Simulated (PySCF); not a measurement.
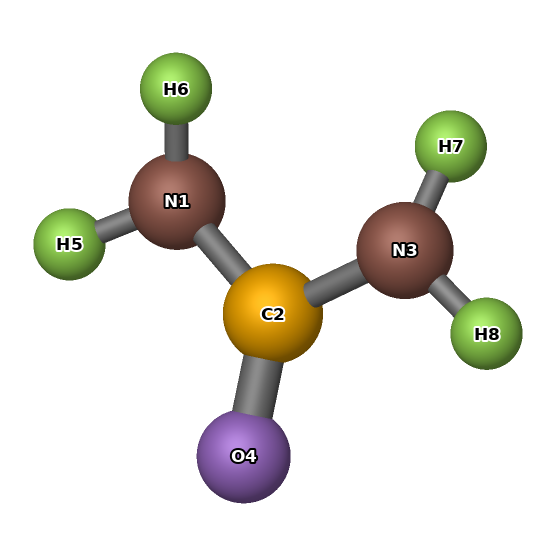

The thickness of each stick grows with its Mayer bond order. Computed geometry: PBE0-D3(BJ)/def2-TZVP optimisation. No frequency run is at hand to confirm it as a minimum. Method: PBE0/pcSseg-2 (PySCF 2.14.0).

Which bond has the highest Mayer bond order?

C2–O4, 1.95, at a length of 1.211 Å.

List the Mayer bond orders of N1–C2, C2–O4, N1–H6, N1–H5 (one bond of each equivalent set).

```tsv
bond	Mayer order	length (Å)
N1–C2	1.16	1.376
C2–O4	1.95	1.211
N1–H6	0.99	1.006
N1–H5	0.99	1.006
```

Timing: the PBE0/pcSseg-2 NMR shielding run behind this (8 atoms in its input) took 14 s (wall time) on one thread of Arm Neoverse V1, with a peak memory of 0.98 GiB. The host was shared, so the time is rough.
